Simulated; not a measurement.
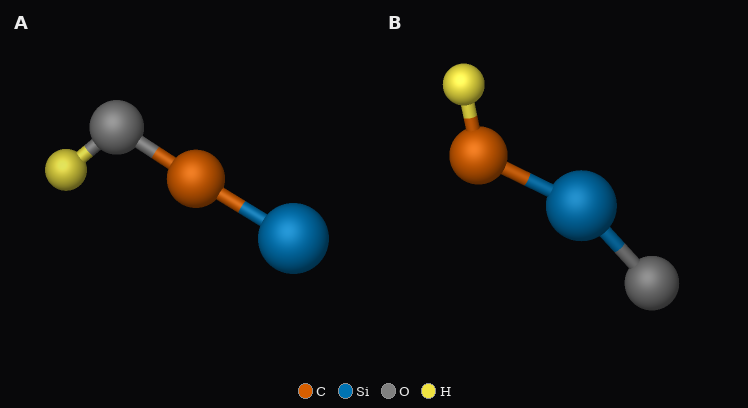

2 stationary structures of one formula. State: charge −1, singlet. Geometries: PBE0-D4/def2-TZVPD. Electronic energies: ωB97M-V/def2-TZVPPD, without zero-point energy. No frequency run is at hand to confirm each as a minimum.

> Which is lowest in energy, and by how much?

B is lowest; A lies 85.9 kJ/mol above it.

Time and hardware: of two timed runs behind this (wB97M-V/def2-TZVPPD), the shorter took 5 s of wall time and the longer 6 s, on 2 threads of Arm Neoverse V1. Shared hosts; development build.
